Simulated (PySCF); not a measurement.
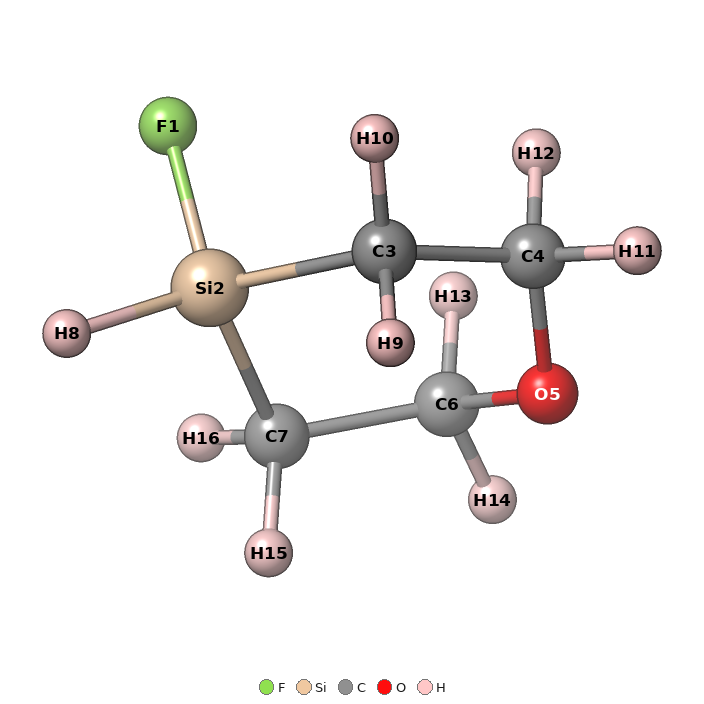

Depth is shown by fading: the farther an atom, the more it takes the colour of the background. The computed structure is the end point of a PBE0-D3(BJ)/def2-SVP optimisation. No frequency run is at hand to confirm it as a minimum.

Question: How is the 6-membered ring Si2–C3–C4–O5–C6–C7 puckered?

Answer: It is a chair (Cremer–Pople θ = 12°, folded into 0 to 90°). The Cremer–Pople amplitude Q is 0.56 Å.

Question: Give the torsion angles round the ring, beginning with the bond from its second to its third atom.

Answer: −54°, 73°, −73°, 54°, −37°, 37°.

Question: Are the substituents other than hydrogen axial or equatorial?

Answer: F1 on Si2 is axial.

Timing: the PBE0-D3(BJ)/def2-SVP geometry optimisation behind this (16 atoms in its input) took 2.1 min (wall time) on one thread of Arm Neoverse N1, with a peak memory of 0.61 GiB. The host was shared with other jobs, which can slow a run.
